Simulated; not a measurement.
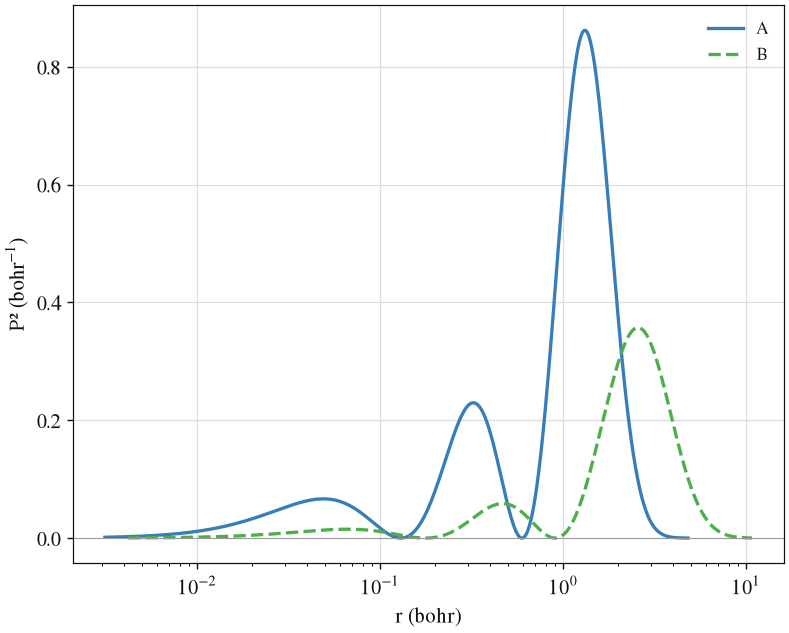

Two nuclei with the same 12 electrons, [Ne] 3s2, were computed: Mg; S⁴⁺. Level of theory: non-relativistic Kohn-Sham, PBE, spin-polarised, spherical densities, point nucleus. Computed with the in-house radial solver.

The plot shows P² of the 3s up orbital in both runs.

### Assign A and B.

A is S⁴⁺ (⟨r⟩ = 1.47 bohr, eigenvalue −65.7 eV); B is Mg (⟨r⟩ = 3.16 bohr, eigenvalue −4.70 eV). The larger nuclear charge pulls the orbital in.

Of two timed runs behind this, the shorter took 0.1 s of wall time and the longer 0.12 s, on one thread (processor not recorded).
